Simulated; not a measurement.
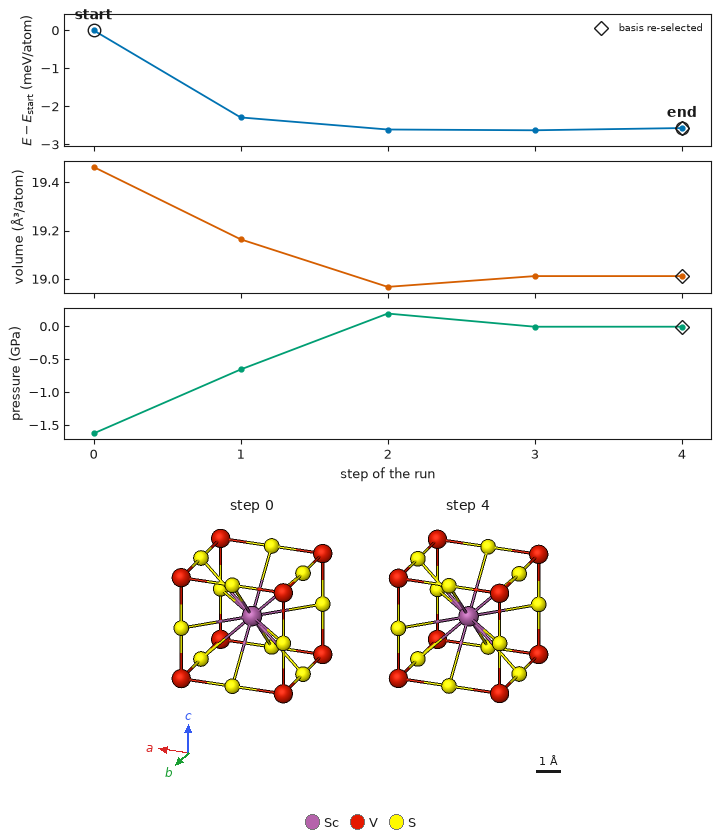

First and last geometry of a relaxation of crystalline ScVS$_{3}$ (a generated structure, set up in Pm-3m), with the history of the run. The picture is a ball-and-stick view of the cell of the calculation, seen from a free direction.

These are results of an electronic-structure code, DFT PBE, scalar-relativistic, plane waves, PAW; settings changed, not measurements.

Input file:
```yaml
crystal:
  lattice:
    - [4.59967434, 0.0, 0.0]
    - [0.0, 4.59967434, 0.0]
    - [0.0, 0.0, 4.59967434]
  atoms:
    - { symbol: Sc, position: [0.5, 0.5, 0.5], spin: 0.38 }
    - { symbol: V, position: [0.0, 0.0, 0.0], spin: 1.15 }
    - { symbol: S, position: [0.5, 0.0, 0.0] }
    - { symbol: S, position: [0.0, 0.5, 0.0] }
    - { symbol: S, position: [0.0, 0.0, 0.5] }
basis:
  ecutwfc: 420
kpoints:
  mp_grid: { grid: [8, 8, 8] }
hamiltonian:
  xc: pbe
scf:
  occupations: { method: gaussian, width: 0.1 }
  lower_state_search: "off"
output:
  forces: true
  eigenvalues: true
  stress: true
magnetization:
  spin_polarized: true
relax:
  adjacent_minimum: "off"
  f_tol: 0.01
  max_steps: 80
  cell: { stress_tol: 0.05 }
```

Run as
```bash
dft run input.yaml --threads 1 --pin off --max-ram 2048MiB --backend cpu --events-out ev --progress --plain --runs-dir out
```

> Did the run converge, and what did it change?

It converged. No atom moves by more than 0.005 Å relative to the cell. The volume changes by −2.3 %, with a = b = c 4.600 → 4.564 Å (−0.8 %). Near-neighbour distances that change, for instance: Sc1–S3 3.252 → 3.227 Å, V2–S3 2.300 → 2.282 Å. The space group stays Pm-3m (No. 221). Over 3 accepted moves (4 points after the start) the energy falls by 2.6 meV per atom. All forces vanish by symmetry, so only the cell relaxes. The pressure goes from −1.63 to −0.01 GPa. At 1 point the geometry stayed and the basis and grid were re-selected for the new cell (energy shift of 0.1 meV per atom at most each time). The run took 2.3 min on 1 thread of Arm Neoverse N1, on a shared host, peak memory 0.5 GiB.
